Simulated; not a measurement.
# A two-dimensional sheet of ZnSe of the honeycomb type: a line through a two-coordinate scan, part 2 of 2

Aim: follow the energy of a two-dimensional sheet of ZnSe of the honeycomb type (2 atoms in the cell) along one coordinate, lattice constant a of the sheet (both vectors scaled alike), with the other held at buckling: height of Zn1 above Se2 = 0.714 Å.

DFT PBE+D3(BJ), scalar-relativistic, plane waves, PAW.

**5. Grid point (3.942 Å, 0.714 Å)**

input.yaml

```yaml
crystal:
  lattice:
    - [3.942, 0.0, 0.0]
    - [-1.971, 3.4138721417, 0.0]
    - [0.0, 0.0, 28.0]
  atoms:
    - { symbol: Zn, position: [0.3333333333, 0.6666666667, 0.51275] }
    - { symbol: Se, position: [0.6666666667, 0.3333333333, 0.48725] }
  periodic: [true, true, false]
basis:
  ecutwfc: 420
kpoints:
  mp_grid: { grid: [9, 9, 1] }
hamiltonian:
  xc: pbe
  pseudopotentials: { kind: paw, paw: { folder: soft_1 } }
  dispersion: d3bj
scf:
  occupations: { method: gaussian, width: 0.02 }
output:
  forces: true
  stress: true
  eigenvalues: true
```

Run with:

```sh
dft run input.yaml --threads 1 --pin off --max-ram 3072MiB --backend cpu --events-out ev --progress --plain --runs-dir out
```

What it wrote:

```text
[... 34 lines left out ...]
SCF 1 converged in 9 iterations: F = -8789.220484 eV  dr2 = 1.52e-8
SCF converged after 9 iterations
Free energy (F): -8789.220484 eV
Harris-Foulkes:  -8789.220484 eV  (|F-HF|=1.02e-8)
Internal energy: -8789.220484 eV  (E = F + TS)
E sigma→0 (E₀):  -8789.220484 eV
Fermi energy:    -4.171909 eV
--- Per-component energies (eV) ---
  E_band       = -709.313661
  E_kinetic    = 257.114435
  E_local      = -38028.471807  (includes V_loc(G=0)·N_el)
  E_nonlocal   = 465.761420
  E_hartree    = 18672.254541
  E_xc         = -162.610396
  E_vxc        = -140.037510  (∫ρ·V_xc dr)
  E_paw        = -4027.839923  (= ΣΔE_a)
  E_vpaw       = -608.195782  (= ΣTr[D̂ρ^β])
  E_aug_tail   = -0.000637  (compensation charges beyond the density's cutoff)
  E_ewald      = 14034.861671
  E_disp       = -0.289787  (pairwise vdW)
  E_smearing   = -0.000000  (= −TS)
  E_closure    = -0.000000  (closes the sum)
  Σ components = -8789.220484   (vs F -8789.220484, Δ=0.00e0)
--- Forces (eV/Å), atoms counted from 1 ---
  atom   1  Zn    -0.00000000    -0.00000000    -0.57212987
  atom   2  Se     0.00000000     0.00000000     0.57215139
  max |Σ_I F_I| component: 2.15e-5 eV/Å
--- 2D stress c σ (N/m, compression-positive) ---
        0.566490       0.000000       0.000000
        0.000000       0.566490       0.000000
        0.000000       0.000000       0.000000
  P = ½ c Tr σ = 0.5665 N/m
--- Band table (eV; the first three rows and the last of 12) ---
  k-point 0: bands = ["-51.7484", "-51.7484", "-51.7176", "-51.7176", "-51.7101", "-17.7435", "-11.6717", "-11.6717", "-11.3975", "-11.3295", "-11.3295", "-7.6331", "-5.1648", "-5.1648", "-3.1791", "-1.4240 (-1.4243°)", "-0.4302", "0.3096"]
  k-point 1: bands = ["-51.7484", "-51.7484", "-51.7176", "-51.7176", "-51.7101", "-17.6758", "-11.6698", "-11.6533", "-11.3921", "-11.3297", "-11.3279", "-7.5821", "-5.9479", "-5.3524", "-2.7276", "-1.0624 (-1.0632°)", "-0.2536", "0.4722"]
  k-point 2: bands = ["-51.7485", "-51.7483", "-51.7177", "-51.7176", "-51.7100", "-17.4952", "-11.6507", "-11.6081", "-11.3885", "-11.3201", "-11.3143", "-7.8392", "-6.7552", "-5.7750", "-2.3321", "-0.6580 (-0.6583°)", "0.0871", "0.6670"]
  k-point 11: bands = ["-51.7484", "-51.7482", "-51.7177", "-51.7177", "-51.7098", "-17.0039", "-11.5443", "-11.4412", "-11.3873", "-11.3211", "-11.0078", "-9.5427", "-8.0131", "-5.9313", "-2.2387", "0.6339", "1.9922", "2.3344"]
  ° read free of the cell's end (the report's vacuum.weakly_bound_levels)
```

Wall time 6.6 s (1 thread of Intel Xeon Platinum 8488C (Sapphire Rapids), shared host); peak memory 0.52 GiB.

This gives gap on the mesh 1.99 eV; ionisation potential 4.42 eV (top face), 5.91 eV (bottom face); electron affinity 2.44 eV (top face), 3.92 eV (bottom face).

**6. Grid point (4.007 Å, 0.714 Å)**

input.yaml: that of step 5 with these lines changed.

```diff
@@ -2,4 +2,4 @@
   lattice:
-    - [3.942, 0.0, 0.0]
-    - [-1.971, 3.4138721417, 0.0]
+    - [4.007, 0.0, 0.0]
+    - [-2.0035, 3.470163793, 0.0]
     - [0.0, 0.0, 28.0]
```

Run with:

```sh
dft run input.yaml --threads 1 --pin off --max-ram 3072MiB --backend cpu --events-out ev --progress --plain --runs-dir out
```

What it wrote, shortened:

```text
Warning: RAYON_NUM_THREADS=1 ignored (pool sized by the plan → 1); use --threads N
[...]
[... 4 set-up lines as earlier in the session ...]
[...]
Crystal: 2 atoms, lattice volume = 389.338 Å³
Basis set: ecut = 420 eV, 7653 PW (Γ), exchange–correlation on 54×54×384 points (8 copies of the dense FFT grid, shifted against one another)
Bands: 18, of which v1, the nominal top of the filled ones, is band 14 counted from 1 (13 counted from 0)
[... 1 set-up line as earlier in the session ...]
Space group: P3m1 (ITA 156), of the structure as read, at distance tolerance 7.3e-5 Å
k-points: 12 of 81 (time reversal used)
[...]
SCF iter   1: F=—  HF=-8789.723741 eV  |F-HF|=—  |Δ(HF+E_count)|=         —  Δρ=1.39e-2  dr2=1.99e0  ethr=3.10e-3  ⟨swp⟩=10.2  Hψ=1569  notcnv=0
[...]
SCF iter   9: F=-8789.219806 eV  HF=-8789.219806 eV  |F-HF|=2.24e-8  |Δ(HF+E_count)|=   3.58e-7  Δρ=1.76e-6  dr2=2.40e-8  ethr=3.57e-10  ⟨swp⟩=9.2  Hψ=1459  notcnv=0
[...]
SCF converged after 9 iterations
Free energy (F): -8789.219806 eV
[...]
E sigma→0 (E₀):  -8789.219806 eV
Fermi energy:    -4.329766 eV
[...]
--- Forces (eV/Å), atoms counted from 1 ---
  atom   1  Zn    -0.00000000     0.00000000    -0.70756734
  atom   2  Se     0.00000000    -0.00000000     0.70759273
[...]
--- 2D stress c σ (N/m, compression-positive) ---
       -0.576119      -0.000000       0.000000
       -0.000000      -0.576119      -0.000000
        0.000000       0.000000       0.000000
  P = ½ c Tr σ = -0.5761 N/m
--- Band table (eV; the first three rows and the last of 12) ---
  k-point 0: bands = ["-51.7859", "-51.7859", "-51.7508", "-51.7508", "-51.7416", "-17.6239", "-11.6427", "-11.6427", "-11.4028", "-11.3422", "-11.3422", "-7.5663", "-5.2895", "-5.2895", "-3.3702", "-1.4943 (-1.4945°)", "-0.4301", "0.3132"]
[...]
  ° read free of the cell's end (the report's vacuum.weakly_bound_levels)
```

It took 6.7 s on 1 thread of Intel Xeon Platinum 8488C (Sapphire Rapids), shared host; peak memory 0.53 GiB.

From the log: gap on the mesh 1.92 eV; ionisation potential 4.56 eV (top face), 6.02 eV (bottom face); electron affinity 2.64 eV (top face), 4.10 eV (bottom face).

**7. Grid point (4.138 Å, 0.714 Å)**

input.yaml: that of step 6 with these lines changed.

```diff
@@ -2,4 +2,4 @@
   lattice:
-    - [4.007, 0.0, 0.0]
-    - [-2.0035, 3.470163793, 0.0]
+    - [4.138, 0.0, 0.0]
+    - [-2.069, 3.5836131208, 0.0]
     - [0.0, 0.0, 28.0]
```

Run with:

```sh
dft run input.yaml --threads 1 --pin off --max-ram 3072MiB --backend cpu --events-out ev --progress --plain --runs-dir out
```

What it wrote, shortened:

```text
Warning: RAYON_NUM_THREADS=1 ignored (pool sized by the plan → 1); use --threads N
[...]
[... 4 set-up lines as earlier in the session ...]
[...]
Crystal: 2 atoms, lattice volume = 415.212 Å³
Basis set: ecut = 420 eV, 8013 PW (Γ), exchange–correlation on 60×60×384 points (8 copies of the dense FFT grid, shifted against one another)
Bands: 18, of which v1, the nominal top of the filled ones, is band 14 counted from 1 (13 counted from 0)
[... 1 set-up line as earlier in the session ...]
Space group: P3m1 (ITA 156), of the structure as read, at distance tolerance 7.5e-5 Å
k-points: 12 of 81 (time reversal used)
[...]
SCF iter   1: F=—  HF=-8789.645563 eV  |F-HF|=—  |Δ(HF+E_count)|=         —  Δρ=1.32e-2  dr2=2.04e0  ethr=3.10e-3  ⟨swp⟩=10.2  Hψ=1567  notcnv=0
[...]
SCF iter  10: F=-8789.133353 eV  HF=-8789.133353 eV  |F-HF|=1.47e-8  |Δ(HF+E_count)|=   3.56e-7  Δρ=1.49e-6  dr2=1.48e-8  ethr=3.57e-10  ⟨swp⟩=8.1  Hψ=1442  notcnv=0
[...]
SCF converged after 10 iterations
Free energy (F): -8789.133353 eV
[...]
E sigma→0 (E₀):  -8789.133353 eV
Fermi energy:    -4.630803 eV
[...]
--- Forces (eV/Å), atoms counted from 1 ---
  atom   1  Zn    -0.00000000    -0.00000000    -0.89482318
  atom   2  Se     0.00000000     0.00000000     0.89484588
[...]
--- 2D stress c σ (N/m, compression-positive) ---
       -2.296335       0.000000       0.000000
        0.000000      -2.296335       0.000000
        0.000000       0.000000       0.000000
  P = ½ c Tr σ = -2.2963 N/m
--- Band table (eV; the first three rows and the last of 12) ---
  k-point 0: bands = ["-51.8535", "-51.8535", "-51.8098", "-51.8098", "-51.7973", "-17.4097", "-11.6060", "-11.6060", "-11.4299", "-11.3787", "-11.3787", "-7.4437", "-5.5003", "-5.5003", "-3.7615", "-1.5798 (-1.5799°)", "-0.4217", "0.3222"]
[...]
  ° read free of the cell's end (the report's vacuum.weakly_bound_levels)
```

Run time: 7.7 s. Hardware: 1 thread of Intel Xeon Platinum 8488C (Sapphire Rapids), shared host; peak memory 0.56 GiB.

Read from this run: gap on the mesh 1.74 eV; ionisation potential 4.79 eV (top face), 6.21 eV (bottom face); electron affinity 3.05 eV (top face), 4.47 eV (bottom face).

**8. The run at (4.203 Å, 0.714 Å)**

input.yaml: that of step 7 with these lines changed.

```diff
@@ -2,4 +2,4 @@
   lattice:
-    - [4.138, 0.0, 0.0]
-    - [-2.069, 3.5836131208, 0.0]
+    - [4.203, 0.0, 0.0]
+    - [-2.1015, 3.6399047721, 0.0]
     - [0.0, 0.0, 28.0]
```

Run with:

```sh
dft run input.yaml --threads 1 --pin off --max-ram 3072MiB --backend cpu --events-out ev --progress --plain --runs-dir out
```

What it wrote, shortened:

```text
[...]
SCF converged after 9 iterations
Free energy (F): -8789.056624 eV
[...]
E sigma→0 (E₀):  -8789.056624 eV
Fermi energy:    -4.767521 eV
[...]
--- Forces (eV/Å), atoms counted from 1 ---
  atom   1  Zn    -0.00000000    -0.00000000    -0.95401917
  atom   2  Se     0.00000000     0.00000000     0.95400365
[...]
--- 2D stress c σ (N/m, compression-positive) ---
       -2.916198       0.000000       0.000000
        0.000000      -2.916198       0.000000
        0.000000       0.000000       0.000000
  P = ½ c Tr σ = -2.9162 N/m
--- Band table (eV; the first three rows and the last of 12) ---
  k-point 0: bands = ["-51.8837", "-51.8837", "-51.8358", "-51.8358", "-51.8217", "-17.3160", "-11.5972", "-11.5972", "-11.4493", "-11.4010", "-11.4010", "-7.3892", "-5.5872", "-5.5872", "-3.9480", "-1.6045 (-1.6045°)", "-0.4130", "0.3250"]
[...]
  ° read free of the cell's end (the report's vacuum.weakly_bound_levels)
```

Wall time 7.5 s (1 thread of Intel Xeon Platinum 8488C (Sapphire Rapids), shared host); peak memory 0.57 GiB.

This gives gap on the mesh 1.64 eV; ionisation potential 4.89 eV (top face), 6.29 eV (bottom face); electron affinity 3.25 eV (top face), 4.65 eV (bottom face).

**9. Grid point (4.269 Å, 0.714 Å)**

input.yaml: that of step 8 with these lines changed.

```diff
@@ -2,4 +2,4 @@
   lattice:
-    - [4.203, 0.0, 0.0]
-    - [-2.1015, 3.6399047721, 0.0]
+    - [4.269, 0.0, 0.0]
+    - [-2.1345, 3.6970624487, 0.0]
     - [0.0, 0.0, 28.0]
```

Run with:

```sh
dft run input.yaml --threads 1 --pin off --max-ram 3072MiB --backend cpu --events-out ev --progress --plain --runs-dir out
```

What it wrote, shortened:

```text
[...]
SCF converged after 9 iterations
Free energy (F): -8788.960590 eV
[...]
E sigma→0 (E₀):  -8788.960590 eV
Fermi energy:    -4.895903 eV
[...]
--- Forces (eV/Å), atoms counted from 1 ---
  atom   1  Zn    -0.00000000    -0.00000000    -0.99606439
  atom   2  Se     0.00000000     0.00000000     0.99604730
[...]
--- 2D stress c σ (N/m, compression-positive) ---
       -3.418034       0.000000       0.000000
        0.000000      -3.418034       0.000000
        0.000000       0.000000       0.000000
  P = ½ c Tr σ = -3.4180 N/m
--- Band table (eV; the first three rows and the last of 12) ---
  k-point 0: bands = ["-51.9125", "-51.9125", "-51.8603", "-51.8603", "-51.8447", "-17.2283", "-11.5937", "-11.5937", "-11.4721", "-11.4256", "-11.4256", "-7.3379", "-5.6644", "-5.6644", "-4.1275", "-1.6222 (-1.6222°)", "-0.4059", "0.3218"]
[...]
  ° read free of the cell's end (the report's vacuum.weakly_bound_levels)
```

It took 7.8 s on 1 thread of Intel Xeon Platinum 8488C (Sapphire Rapids), shared host; peak memory 0.57 GiB.

This gives gap on the mesh 1.54 eV; ionisation potential 4.98 eV (top face), 6.35 eV (bottom face); electron affinity 3.44 eV (top face), 4.81 eV (bottom face).

**10. What came out**

This closing draws on all 2 parts.

| lattice constant a of the sheet (both vectors scaled alike) (Å) | step | energy (meV/atom) | slope (meV/atom per Å) | band gap on the k-mesh (eV) |
| --- | --- | --- | --- | --- |
| 3.811 | 3 | 55 | −748 | 2.03 |
| 3.877 | 4 | 17 | −408 | 2.02 |
| 3.942 | 5 | 0 | −121 | 1.99 |
| 4.007 | 6 | 0.34 | 125 | 1.92 |
| 4.073 | – | 16 | 337 | 1.83 |
| 4.138 | 7 | 44 | 514 | 1.74 |
| 4.203 | 8 | 82 | 662 | 1.64 |
| 4.269 | 9 | 130 | 789 | 1.54 |

Energies count from the lowest point of the line. Rows without a step come from runs not printed here or follow by symmetry. Slopes come from the forces (and the stress, where the cell changes), not from differences of energies.

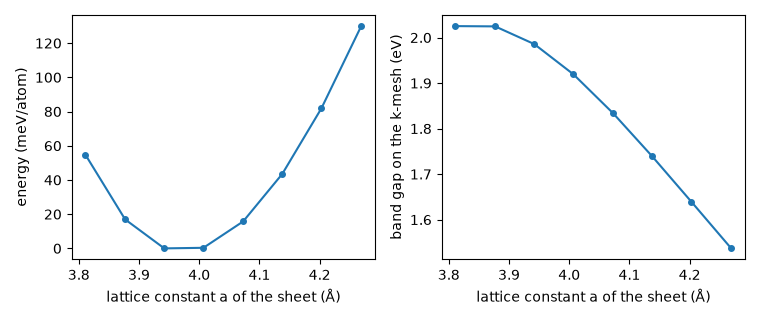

Energy and band gap on the k-mesh along the line.

The lowest point of the line is at 3.942 Å. A fit to energies and slopes at the lowest point and its two neighbours puts the minimum at 3.9725 Å, with a curvature of about 3800 meV/atom per Å². The highest point computed, at 4.269 Å, lies 130 meV/atom above the lowest. This is one cut through a surface in two coordinates; the map's lowest point lies off it.

These are semilocal Kohn-Sham gaps, which aren't the measured quantity. Such gaps usually fall short of the measured ones.
